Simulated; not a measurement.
# Gaps and decay in GaN/AlN stacks, part 4 of 5

How do the layer thicknesses change the gap of GaN/AlN? The crystals are GaN zinc blende(001) and AlN zinc blende(001), on a common net of side 3.164 Å (-1.7 % and +1.7 % against typed lattice constants near PBE's). Layer spacings come from each crystal relaxed along the normal on that net, and the joins take bond lengths estimated from both crystals. The stacks are then relaxed. The first steps treat the bulk crystals alone. LDA has lattice constants of its own, so the true strain differs.

LDA DFT, plane waves, PAW files (the session's first sound run).

So far, gap on path (eV): step 3 (the bulk crystal and its band edges, strain -0.0166, crystal GaN zinc …) 1.90; step 5 (band edges, strain 0.0169, crystal AlN zinc blende(001)) 2.91; step 7 (band edges of the superlattice, atomic layers of each crystal 2×2, k-mesh 8×8×6) 2.99.

### Step 10. Band edges of the superlattice, atomic layers of each crystal 4×2, k-mesh 8×8×4

Another period, with its own band edges.

input.yaml reads:

```yaml
crystal:
  lattice:
    - [3.164, 0.0, 0.0]
    - [0.0, 3.164, 0.0]
    - [1.582, 1.582, 6.5265826233]
  atoms:
    - { symbol: Ga, position: [-0.0003409707, -0.0003396868, 0.0006803022] }
    - { symbol: "N", position: [0.4145159289, -0.0854842911, 0.1709683131] }
    - { symbol: Ga, position: [0.3293617221, 0.3293630323, 0.3412755274] }
    - { symbol: "N", position: [-0.2564009125, 0.2435980582, 0.5128025794] }
    - { symbol: Al, position: [-0.3355078419, -0.3355081186, 0.6710160447] }
    - { symbol: "N", position: [0.0854124173, -0.4145886507, 0.8291765467] }
kpoints:
  mp_grid: { grid: [8, 8, 4] }
  band_path: { path: [VBM, CBM], npoints: 24 }
scf:
  occupations: { method: fixed }
  max_iter: 120
hamiltonian:
  xc: lda
output:
  eigenvalues: true
  write_potential: true
  write_density: true
  volumetric_format: npy
```

Command:

```
$ dft run input.yaml --threads 4 --pin off --max-ram 10240MiB --backend cpu --events-out ev --progress --plain --runs-dir out
```

Numbers of over 12 decimals in the logs are rounded to 6 here.

The program printed:

```text
Warning: the atoms were moved onto the symmetric positions of the space group found under crystal.symmetry.tolerance 1.0e-5 (fractional; no operation is sought that the atoms, as they stand in a round, miss by more than twice it, and no atom is moved by as much as it), and the run uses the moved positions. Before a round's move an operation carried an atom to 6.00e-6 Å from where it should land, the largest such dist [...]
[...]
Crystal: 6 atoms, lattice volume = 65.337 Å³
Basis set: ecut = 420 eV, 1297 PW (Γ)
Bands: 28, of which v1, the nominal top of the filled ones, is band 22 counted from 1 (21 counted from 0)
Symmetry: 1 space group operations
k-points: 132 of 256 (time reversal used)
[...]
SCF iter   1: F=—  HF=-9053.983341 eV  |F-HF|=—  |Δ(HF+E_count)|=         —  Δρ=1.18e-2  dr2=9.06e-2  ethr=1.77e-3  ⟨swp⟩=4.8  Hψ=13561  notcnv=0  defer=526
[...]
SCF iter   6: F=-9053.956132 eV  HF=-9053.956132 eV  |F-HF|=2.57e-8  |Δ(HF+E_count)|=   1.15e-6  Δρ=1.23e-5  dr2=8.51e-8  ethr=2.27e-10  ⟨swp⟩=7.2  Hψ=15301  notcnv=0
SCF 1 converged in 6 iterations: F = -9053.956132 eV  dr2 = 8.51e-8
[...]
SCF converged after 6 iterations
Free energy (F): -9053.956132 eV
[...]
Internal energy: -9053.956132 eV  (E = F + TS)
E sigma→0 (E₀):  -9053.956132 eV
Fermi energy:    8.735154 eV
[...]
--- Band table (eV; the first three rows and the last of 132) ---
  k-point 0: bands = [... 18 lower, 6.8036, 8.7331, 8.7350, 8.7352, 11.3445, 13.2127, 13.2486, 15.9369, ... 2 higher]
  k-point 1: bands = [... 18 lower, 7.2609, 8.0635, 8.5359, 8.5359, 11.9910, 12.4769, 13.9123, 15.7255, ... 2 higher]
  k-point 2: bands = [... 18 lower, 7.7301, 7.7305, 8.1838, 8.1840, 11.9535, 13.2564, 13.5054, 15.6289, ... 2 higher]
  k-point 131: bands = [... 18 lower, 5.5809, 5.5917, 6.3404, 6.3582, 12.0469, 14.0426, 14.2509, 15.6808, ... 2 higher]
```

The job ended after 9.3 s (4 threads of AMD EPYC 9R45, shared host; peak memory 0.51 GiB; 35 s of CPU time).

This step gave:

```
gap on the k-mesh   : 2.609 eV
gap on path         : 2.609 eV, by band count; negative where bands overlap
edge places on path : 0, 0.01463 1/A along the path
```

The electronic bands at the labelled points (eV, zero at the Fermi level (highest filled level under fixed occupations); v1 is the highest filled band, c1 the lowest empty one):

| point | v4 | v3 | v2 | v1 | c1 | c2 | c3 | c4 |
| --- | --- | --- | --- | --- | --- | --- | --- | --- |
| VBM | -1.93 | 0.00 | 0.00 | 0.00 | 2.61 | 4.48 | 4.52 | 7.20 |
| CBM | -1.93 | 0.00 | 0.00 | 0.00 | 2.61 | 4.48 | 4.51 | 7.20 |

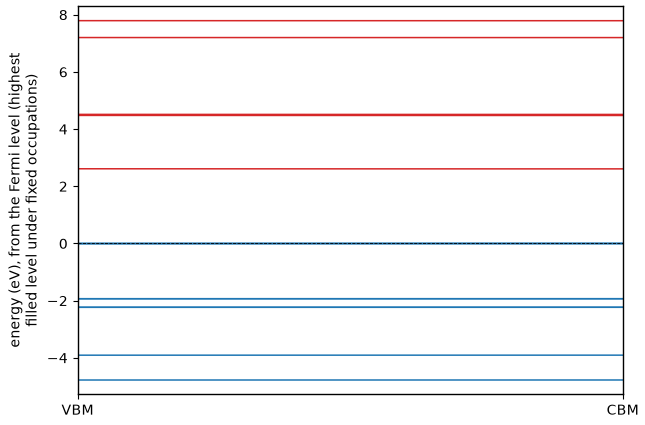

Electronic bands along the path; lines of filled and empty bands in two colours.

The searched edges give 2.61 eV, as on the mesh.

Between step 7 and this run (6 atoms and atomic layers of each crystal 4×2) the value for the gap on path moves from 2.99 eV to 2.61 eV.

### Step 11. Minibands and complex bands along the stacking, atomic layers of each crystal 4×2, k-mesh 8×8×4

This step: LDA DFT, plane waves, PAW files; complex bands by layer matching along the plane's normal.

The whole cell is now the period, so open channels are minibands and Im kz is the decay through the stack.

input.yaml, as its differences from that of step 10:

```diff
@@ -14,3 +14,2 @@
   mp_grid: { grid: [8, 8, 4] }
-  band_path: { path: [VBM, CBM], npoints: 24 }
 scf:
@@ -22,4 +21,6 @@
   eigenvalues: true
-  write_potential: true
-  write_density: true
-  volumetric_format: npy
+  transmission:
+    leads: [[0, 0]]
+    kpoints: [[0.0, 0.0], [0.5, 0.0]]
+    e_range: [-1.5, 4.11]
+    de: 0.08
```

The program printed:

```text
[...]
Crystal: 6 atoms, lattice volume = 65.337 Å³
Basis set: ecut = 420 eV, 1297 PW (Γ)
Bands: 28, of which v1, the nominal top of the filled ones, is band 22 counted from 1 (21 counted from 0)
Symmetry: 1 space group operations
k-points: 132 of 256 (time reversal used)
[...]
SCF iter   1: F=—  HF=-9053.983341 eV  |F-HF|=—  |Δ(HF+E_count)|=         —  Δρ=1.18e-2  dr2=9.06e-2  ethr=1.77e-3  ⟨swp⟩=4.8  Hψ=13561  notcnv=0  defer=526
[...]
SCF iter   6: F=-9053.956132 eV  HF=-9053.956132 eV  |F-HF|=2.57e-8  |Δ(HF+E_count)|=   1.15e-6  Δρ=1.23e-5  dr2=8.51e-8  ethr=2.27e-10  ⟨swp⟩=7.2  Hψ=15301  notcnv=0
SCF 1 converged in 6 iterations: F = -9053.956132 eV  dr2 = 8.51e-8
[...]
transmission: 9 of 18 steps passed
transmission: 18 of 18 steps passed
SCF converged after 6 iterations
Free energy (F): -9053.956132 eV
[...]
Internal energy: -9053.956132 eV  (E = F + TS)
E sigma→0 (E₀):  -9053.956132 eV
Fermi energy:    8.735154 eV
[...]
--- Band table (eV; the first three rows and the last of 132) ---
  k-point 0: bands = [... 18 lower, 6.8036, 8.7331, 8.7350, 8.7352, 11.3445, 13.2127, 13.2486, 15.9369, ... 2 higher]
  k-point 1: bands = [... 18 lower, 7.2609, 8.0635, 8.5359, 8.5359, 11.9910, 12.4769, 13.9123, 15.7255, ... 2 higher]
  k-point 2: bands = [... 18 lower, 7.7301, 7.7305, 8.1838, 8.1840, 11.9535, 13.2564, 13.5054, 15.6289, ... 2 higher]
  k-point 131: bands = [... 18 lower, 5.5809, 5.5917, 6.3404, 6.3582, 12.0469, 14.0426, 14.2509, 15.6808, ... 2 higher]
--- Transmission ---
  basis      : 89 plane waves across, 9 finite elements along
  points     : 2, as listed
[...]
crystal 0  : Al1N3Ga2, at the sites [0, 0], period 6.5266 Å: whole cells are its period
[...]
channels       : 0.000000e0 a spin
[...]
slowest decay  : 0.1991 /Å at (0.0000, 0.0000)
```

It took 3 s on 4 threads; peak memory 0.52 GiB.

This step gave:

- decay constant at the filling level, zone centre: 0.1991 Å⁻¹
- decay constant at the filling level, slowest listed point: 0.1991 Å⁻¹

Lower lead, k parallel (0, 0); values up to 1.5 1/Å, a degenerate pair printed once or twice; energies at which all values exceed this have no row. Im kz of the slowest decaying states against energy, zero at the highest filled level on the SCF mesh:

| energy (eV) | decay 1 (Å⁻¹) | decay 2 (Å⁻¹) | decay 3 (Å⁻¹) | decay 4 (Å⁻¹) |
| --- | --- | --- | --- | --- |
| -1.500 | 0.839 | - | - | - |
| -1.020 | 0.791 | - | - | - |
| -0.460 | 0.736 | - | - | - |
| 0.020 | 0.0394 | 0.0788 | 0.0791 | 0.688 |
| 0.500 | 0.160 | 0.350 | 0.350 | 0.637 |
| 0.980 | 0.194 | 0.467 | 0.467 | 0.582 |
| 1.460 | 0.197 | 0.521 | 0.545 | 0.546 |
| 2.020 | 0.166 | 0.437 | 0.611 | 0.611 |
| 2.500 | 0.0798 | 0.346 | 0.654 | 0.654 |
| 2.980 | 0.208 | 0.687 | 0.687 | 1.13 |
| 3.460 | 0.0591 | 0.712 | 0.712 | 1.06 |
| 4.020 | 0.734 | 0.734 | 0.972 | - |

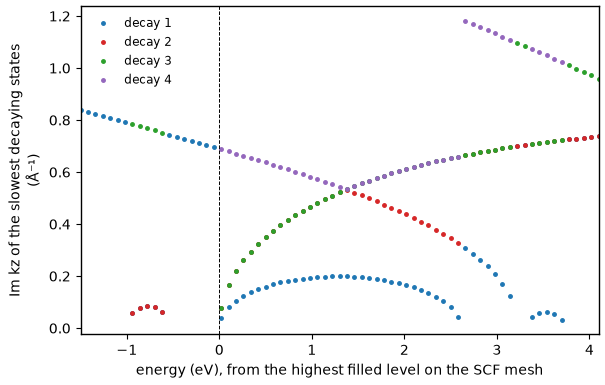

Im kz of the slowest decaying states against energy.

Lower lead, k parallel (0, 0). Re kz of states that move upwards against energy, zero at the highest filled level on the SCF mesh:

| energy (eV) | channel 1 (Å⁻¹) | channel 2 (Å⁻¹) | channel 3 (Å⁻¹) |
| --- | --- | --- | --- |
| -1.500 | -0.478 | 0.231 | 0.231 |
| -1.020 | -0.320 | 0.452 | 0.452 |
| -0.460 | -0.390 | -0.390 | -0.190 |
| 0.020 | - | - | - |
| 0.500 | - | - | - |
| 0.980 | - | - | - |
| 1.460 | - | - | - |
| 2.020 | - | - | - |
| 2.500 | - | - | - |
| 2.980 | 0.164 | - | - |
| 3.460 | - | - | - |
| 4.020 | -0.125 | 0.349 | - |

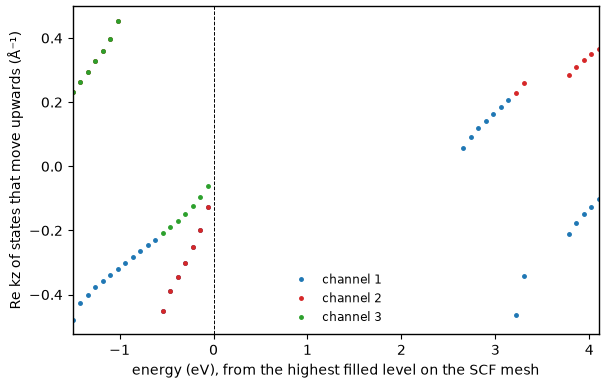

Re kz of states that move upwards against energy.

Lower lead, k parallel (0.5, 0); values up to 1.5 1/Å, a degenerate pair printed once or twice; energies at which all values exceed this have no row. Im kz of the slowest decaying states against energy, zero at the highest filled level on the SCF mesh:

| energy (eV) | decay 1 (Å⁻¹) | decay 2 (Å⁻¹) | decay 3 (Å⁻¹) | decay 4 (Å⁻¹) |
| --- | --- | --- | --- | --- |
| -1.500 | 0.807 | - | - | - |
| -1.020 | 0.522 | 1.47 | - | - |
| -0.460 | 0.172 | 0.742 | 1.40 | - |
| 0.020 | 0.277 | 0.869 | 1.33 | - |
| 0.500 | 0.341 | 0.929 | 1.27 | - |
| 0.980 | 0.383 | 0.960 | 1.21 | - |
| 1.460 | 0.412 | 0.977 | 1.15 | - |
| 2.020 | 0.432 | 0.983 | 1.07 | - |
| 2.500 | 0.437 | 0.981 | 1.01 | - |
| 2.980 | 0.432 | 0.952 | 0.973 | - |
| 3.460 | 0.415 | 0.891 | 0.960 | - |
| 4.020 | 0.377 | 0.819 | 0.940 | - |

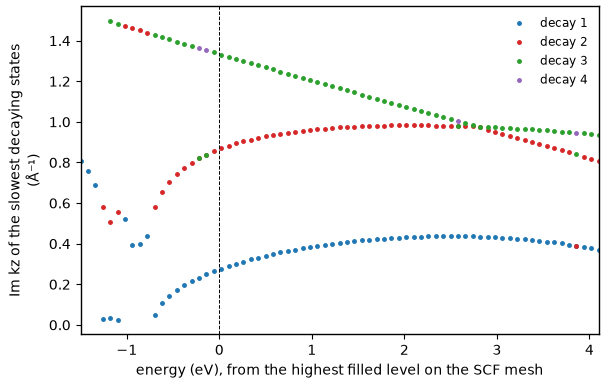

Im kz of the slowest decaying states against energy.

At the listed wavevectors the last open channel is at -0.06 eV and the next at +2.66 eV on the grid. At +1.30 eV, the grid energy nearest the filling level (the middle of the gap on the SCF mesh), the slowest state at the listed wavevectors decays with κ = 0.199 Å⁻¹, its amplitude falling by e over 5.0 Å.

### Step 12. Relaxation, stack GaN 8 / AlN 8, atomic layers of each crystal 8×8

This step: LDA DFT, plane waves, PAW files.

System of this step: GaN (8) / AlN (8). The cell holds 16 atoms: 4 Ga, 8 N and 4 Al. Cell: a = 3.164 Å, b = 3.164 Å, c = 17.236 Å, α = 90.0°, β = 90.0°, γ = 90.0°. Regions: 0: GaN, 8 atoms (4 Ga and 4 N); 1: AlN, 8 atoms (4 Al and 4 N). The structure's axis is c.

The stack is relaxed at a fixed cell, since the spacings at the joins were only estimated. The total length stays as laid.

input.yaml reads:

```yaml
crystal:
  lattice:
    - [3.164, 0.0, 0.0]
    - [0.0, 3.164, 0.0]
    - [0.0, 0.0, 17.236347987]
  atoms:
    - { symbol: Ga, position: [0.0, 0.0, 0.0] }
    - { symbol: "N", position: [0.5, 0.0, 0.0643137174] }
    - { symbol: Ga, position: [0.5, 0.5, 0.1286274347] }
    - { symbol: "N", position: [0.0, 0.5, 0.1929411521] }
    - { symbol: Ga, position: [0.0, 0.0, 0.2572548694] }
    - { symbol: "N", position: [0.5, 0.0, 0.3215685868] }
    - { symbol: Ga, position: [0.5, 0.5, 0.3858823042] }
    - { symbol: "N", position: [0.0, 0.5, 0.4501960215] }
    - { symbol: Al, position: [0.0, 0.0, 0.5121952125] }
    - { symbol: "N", position: [0.5, 0.0, 0.5728773527] }
    - { symbol: Al, position: [0.5, 0.5, 0.6335594929] }
    - { symbol: "N", position: [0.0, 0.5, 0.6942416332] }
    - { symbol: Al, position: [0.0, 0.0, 0.7549237734] }
    - { symbol: "N", position: [0.5, 0.0, 0.8156059136] }
    - { symbol: Al, position: [0.5, 0.5, 0.8762880538] }
    - { symbol: "N", position: [0.0, 0.5, 0.936970194] }
kpoints:
  mp_grid: { grid: [8, 8, 2] }
scf:
  occupations: { method: fixed }
  max_iter: 120
hamiltonian:
  xc: lda
output:
  eigenvalues: false
  forces: true
relax:
  f_tol: 0.02
  max_steps: 40
```

The program printed:

```text
[...]
Crystal: 16 atoms, lattice volume = 172.551 Å³
Basis set: ecut = 420 eV, 3425 PW (Γ)
Bands: 68, of which v1, the nominal top of the filled ones, is band 52 counted from 1 (51 counted from 0)
Symmetry: 4 space group operations
[...]
k-points: 50 of 128
[...]
- { symbol: N, position: [0.0, 0.500000, 0.451629] }
    - { symbol: Al, position: [0.0, 0.0, 0.511638] }
    - { symbol: N, position: [0.500000, 0.0, 0.572186] }
    - { symbol: Al, position: [0.500000, 0.500000, 0.632883] }
    - { symbol: N, position: [0.0, 0.500000, 0.693589] }
    - { symbol: Al, position: [0.0, 0.0, 0.754289] }
    - { symbol: N, position: [0.500000, 0.0, 0.814998] }
    - { symbol: Al, position: [0.500000, 0.500000, 0.875556] }
    - { symbol: N, position: [0.0, 0.500000, 0.935555] }
[...]
[key lines of the parts left out:]
SCF converged after 3 iterations
Free energy (F): -19887.467166 eV
Fermi energy:    8.387745 eV
```

It took 10 s on 4 threads; peak memory 0.81 GiB.

The steps of the relaxation:

| step | energy less that of the first step (eV) | largest force component (eV/Å) |
| --- | --- | --- |
| 1 | 0.0000 | 0.5346 |
| 2 | -0.0125 | 0.2545 |
| 3 | -0.0157 | 0.0040 |
| 4 | -0.0157 | 0.0036 |

Forces are held to the 4 operations that the run works with; a distortion that breaks them can't arise in this run.

The atoms that moved most (Å):

| atom | dx | dy | dz | length |
| --- | --- | --- | --- | --- |
| N8 | 0.000 | 0.000 | 0.025 | 0.025 |
| N16 | 0.000 | 0.000 | -0.024 | 0.024 |
| Ga7 | 0.000 | 0.000 | 0.014 | 0.014 |
| Al15 | 0.000 | 0.000 | -0.013 | 0.013 |
| N10 | 0.000 | 0.000 | -0.012 | 0.012 |
| Al11 | 0.000 | 0.000 | -0.012 | 0.012 |
| Ga5 | 0.000 | 0.000 | 0.012 | 0.012 |
| N6 | 0.000 | 0.000 | 0.011 | 0.011 |

Final coordinates:

```xyz
16
Lattice="3.1640 0.0000 0.0000 0.0000 3.1640 0.0000 0.0000 0.0000 17.2363" Properties=species:S:1:pos:R:3 pbc="T T T"
Ga    0.0000    0.0000    0.0079
N     1.5820    0.0000    1.1194
Ga    1.5820    1.5820    2.2279
N     0.0000    1.5820    3.3368
Ga    0.0000    0.0000    4.4457
N     1.5820    0.0000    5.5541
Ga    1.5820    1.5820    6.6656
N     0.0000    1.5820    7.7844
Al    0.0000    0.0000    8.8188
N     1.5820    0.0000    9.8624
Al    1.5820    1.5820   10.9086
N     0.0000    1.5820   11.9549
Al    0.0000    0.0000   13.0012
N     1.5820    0.0000   14.0476
Al    1.5820    1.5820   15.0914
N     0.0000    1.5820   16.1256
```

The largest force component on a free atom ends at 0.0036 eV/Å.

### Step 13. Band edges of the superlattice, atomic layers of each crystal 8×8, k-mesh 8×8×2

Another period, with its own band edges.

input.yaml reads:

```yaml
crystal:
  lattice:
    - [3.164, 0.0, 0.0]
    - [0.0, 3.164, 0.0]
    - [0.0, 0.0, 17.236347987]
  atoms:
    - { symbol: Ga, position: [0.0, 0.0, 0.0004579977] }
    - { symbol: "N", position: [0.5, 0.0, 0.0649452857] }
    - { symbol: Ga, position: [0.5, 0.5, 0.1292575979] }
    - { symbol: "N", position: [0.0, 0.5, 0.193590414] }
    - { symbol: Ga, position: [0.0, 0.0, 0.2579237832] }
    - { symbol: "N", position: [0.5, 0.0, 0.3222292844] }
    - { symbol: Ga, position: [0.5, 0.5, 0.3867168444] }
    - { symbol: "N", position: [0.0, 0.5, 0.4516292535] }
    - { symbol: Al, position: [0.0, 0.0, 0.5116381539] }
    - { symbol: "N", position: [0.5, 0.0, 0.572186212] }
    - { symbol: Al, position: [0.5, 0.5, 0.6328833504] }
    - { symbol: "N", position: [0.0, 0.5, 0.6935886861] }
    - { symbol: Al, position: [0.0, 0.0, 0.7542888431] }
    - { symbol: "N", position: [0.5, 0.0, 0.8149983255] }
    - { symbol: Al, position: [0.5, 0.5, 0.8755563551] }
    - { symbol: "N", position: [0.0, 0.5, 0.9355553254] }
kpoints:
  mp_grid: { grid: [8, 8, 2] }
  band_path: { path: [VBM, CBM], npoints: 24 }
scf:
  occupations: { method: fixed }
  max_iter: 120
hamiltonian:
  xc: lda
output:
  eigenvalues: true
  write_potential: true
  write_density: true
  volumetric_format: npy
```

The program printed:

```text
[...]
Crystal: 16 atoms, lattice volume = 172.551 Å³
Basis set: ecut = 420 eV, 3425 PW (Γ)
Bands: 68, of which v1, the nominal top of the filled ones, is band 52 counted from 1 (51 counted from 0)
Symmetry: 8 space group operations
[...]
k-points: 30 of 128
[...]
--- Band table (eV; the first three rows and the last of 30) ---
  k-point 0: bands = [... 48 lower, 7.8170, 8.3692, 8.3877, 8.3877, 11.0348, 11.3346, 12.2455, 12.3166, ... 12 higher]
  k-point 1: bands = [... 48 lower, 7.9087, 8.1385, 8.3753, 8.3753, 11.2336, 11.3778, 11.8995, 12.0060, ... 12 higher]
  k-point 2: bands = [... 48 lower, 7.8907, 8.0785, 8.2357, 8.3503, 11.7186, 11.8840, 12.7047, 12.8270, ... 12 higher]
  k-point 29: bands = [... 48 lower, 5.9534, 6.0009, 6.0009, 6.0419, 11.6810, 11.7944, 12.0972, 12.1691, ... 12 higher]
[key lines of the parts left out:]
SCF converged after 8 iterations
Free energy (F): -19887.467166 eV
Fermi energy:    8.387715 eV
```

It took 14 s on 4 threads; peak memory 0.8 GiB; 55 s of CPU time.

Levels at VBM (eV): -5.74, -4.84, -4.61, -3.26, -3.22, -2.69, -2.69, -2.39, -2.39, -2.36, -2.36, -1.63, -1.63, -1.55, -1.55, -1.44, -1.40, -0.83, -0.83, -0.57, -0.57, -0.02, 0.00, 0.00, 2.65, 2.95, 3.86, 3.93, 4.12, 4.38, 5.33, 5.33, 6.84, 7.12, 7.39.

The searched edges give 2.65 eV, as on the mesh.

For the gap on path, step 7 gave 2.99 eV; this run, with 16 atoms and atomic layers of each crystal 8×8, gives 2.65 eV.

### Step 14. Minibands and complex bands along the stacking, atomic layers of each crystal 8×8, k-mesh 8×8×2

This step: LDA DFT, plane waves, PAW files; complex bands by layer matching along the plane's normal.

The whole cell is now the period, so open channels are minibands and Im kz is the decay through the stack.

input.yaml, as its differences from that of step 13:

```diff
@@ -24,3 +24,2 @@
   mp_grid: { grid: [8, 8, 2] }
-  band_path: { path: [VBM, CBM], npoints: 24 }
 scf:
@@ -32,4 +31,6 @@
   eigenvalues: true
-  write_potential: true
-  write_density: true
-  volumetric_format: npy
+  transmission:
+    leads: [[0, 0]]
+    kpoints: [[0.0, 0.0], [0.5, 0.0]]
+    e_range: [-1.5, 4.15]
+    de: 0.08
```

The program printed:

```text
[...]
Crystal: 16 atoms, lattice volume = 172.551 Å³
Basis set: ecut = 420 eV, 3425 PW (Γ)
Bands: 68, of which v1, the nominal top of the filled ones, is band 52 counted from 1 (51 counted from 0)
Symmetry: 8 space group operations
[...]
k-points: 30 of 128
[...]
k-point 29: bands = [... 48 lower, 5.9534, 6.0009, 6.0009, 6.0419, 11.6810, 11.7944, 12.0972, 12.1691, ... 12 higher]
--- Transmission ---
  basis      : 89 plane waves across, 22 finite elements along
  points     : 2, as listed
[...]
crystal 0  : Al4N8Ga4, at the sites [0, 0], period 17.2363 Å: whole cells are its period
[...]
channels       : 0.000000e0 a spin
[...]
slowest decay  : 0.2114 /Å at (0.0000, 0.0000)
[key lines of the parts left out:]
SCF converged after 8 iterations
Free energy (F): -19887.467166 eV
Fermi energy:    8.387715 eV
```

Elapsed: 6.5 s, on 4 threads; peak memory 0.7 GiB.

At the listed wavevectors the last open channel is at -0.06 eV and the next at +2.66 eV on the grid. At +1.30 eV, the grid energy nearest the filling level (the middle of the gap on the SCF mesh), the slowest state at the listed wavevectors decays with κ = 0.211 Å⁻¹, its amplitude falling by e over 4.7 Å.

[end of part 4 of 5]

[Logs are printed without paths, hosts, clocks, repeated set-up lines and the standing remarks that a program may print on its own settings, such as how far it seeks lower states.]

[Hosts, paths, dates, database ids (printed as entryN), source tags and the programs' standing remarks are cut or masked in the printed files.]
